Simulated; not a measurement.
# Band structure of 2H-TiI₂ monolayer in an electric field

2H-TiI₂ monolayer, a = 3.702 Å in the plane. A PBE calculation by the program (a plane-wave cutoff of 420 eV and 12 × 12 × 1 k-points). The field stands at right angles to the layer. Each panel has its zero at its own valence-band top.

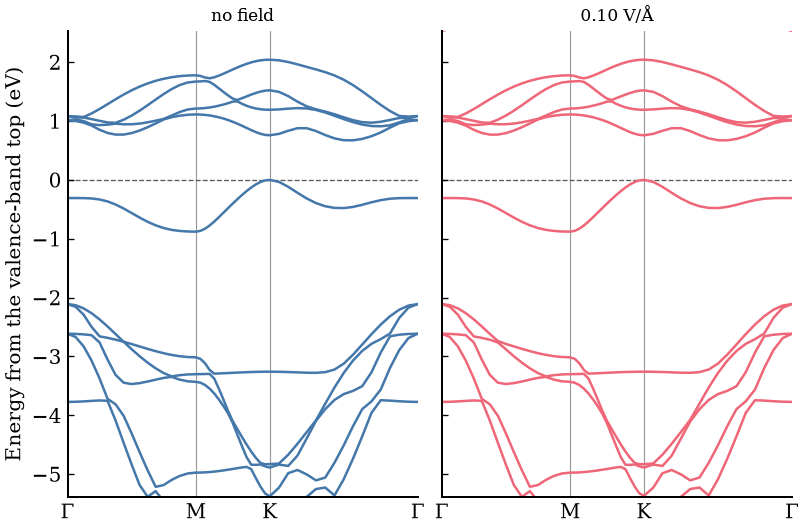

```
   field  gap on the path (eV)  smallest vertical gap (eV)  valence top                               conduction bottom
no field                  0.67                        0.76            K  between Γ and K (about 44 % of the way from Γ)
0.10 V/Å                  0.67                        0.76            K  between Γ and K (about 44 % of the way from Γ)
```

The gap on this path changes by less than 0.01 eV. Spin–orbit coupling is left out.

What the underlying runs cost (PBE-D3(BJ), TiI2, 3 atoms, k-mesh 12×12×1, cutoff 420 eV), all on 2 threads of Arm Neoverse V1, shared host:

| run | wall time |
| --- | --- |
| SCF, bands and DOS | 16 s |
| SCF and bands | 16 s |
